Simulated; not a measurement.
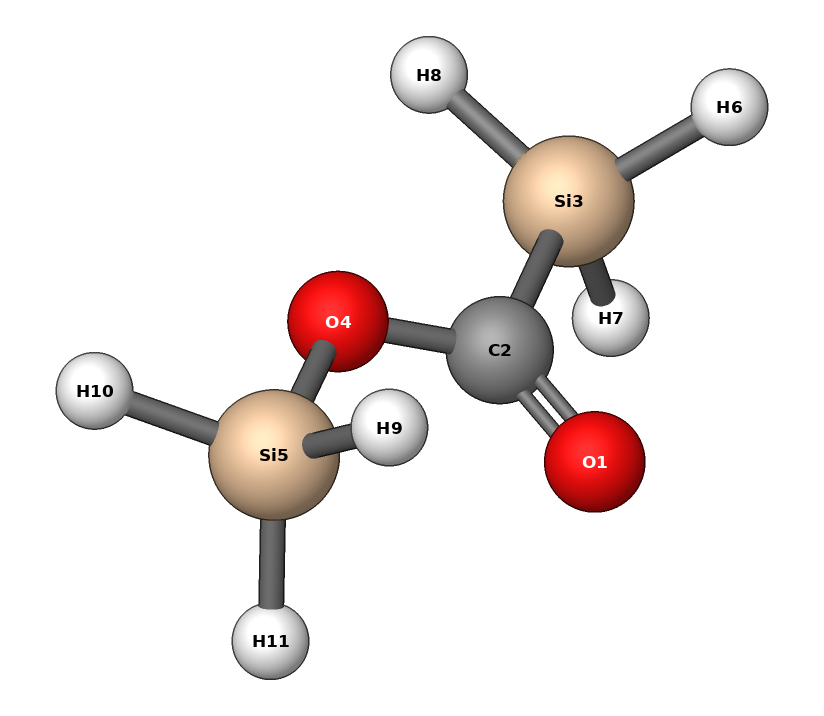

The questions are on Mulliken charges. The computed structure is the end point of a PBE-D4/def2-SVP optimisation. No frequency run is at hand to confirm it as a minimum. Properties computed with RKS PBE-D4/def2-SVP.

Which atom carries the highest charge (most positive or least negative)?

Si5 (0.44 e).

And the lowest?

O4 (−0.36 e).

Give the Mulliken charges atom by atom.

```csv
atom,value (e)
O1,−0.21
C2,0.08
Si3,0.32
O4,−0.36
Si5,0.44
H6,−0.03
H7,−0.03
H8,−0.04
H9,−0.05
H10,−0.06
H11,−0.05
```

Mulliken values depend strongly on the basis set and can even reverse the polarity of a bond.

Cost: the run behind this (11 atoms in its input) needed 11 s of wall time on 4 threads of Arm Neoverse V1. The host was shared with other jobs. The program was a development build.
